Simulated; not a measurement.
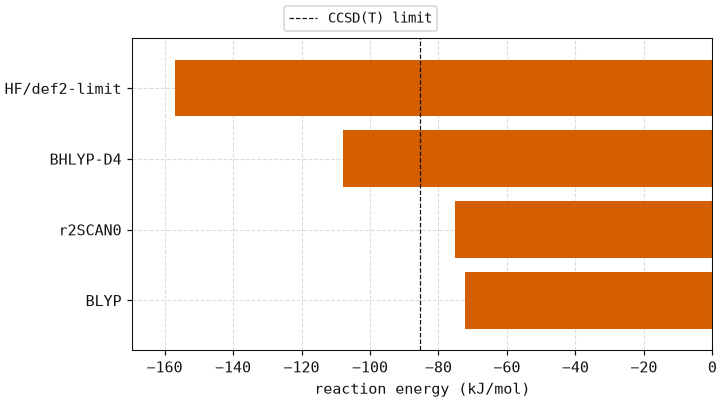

Electronic reaction energy of BSiH₄SF (B[SiH](F)S) + NH₃ (N) → SiNH₄SF (N[SiH](F)S) + BH₃ (B) (SMILES in brackets) at several levels (functionals in def2-TZVPP unless a basis is named), isolated molecules at PBE0-D4 triple-zeta geometries, minima by their frequencies, no zero-point or thermal terms. The line is frozen-core CCSD(T) at the basis limit (MP2 extrapolated from triple and quadruple zeta, plus CCSD(T) less MP2 in a smaller set). No dispersion term is added to r2SCAN0 and BLYP.

### What range do the values span, the line included?

From −156.9 kJ/mol (HF/def2-limit) to −72.2 kJ/mol (BLYP).

### Give the values.

```tsv
level	kJ/mol	less CCSD(T) limit
HF/def2-limit	−156.9	−71.4
BHLYP-D4	−107.8	−22.3
r2SCAN0	−75.1	10.5
BLYP	−72.2	13.3
CCSD(T) limit	−85.5	0.0
```
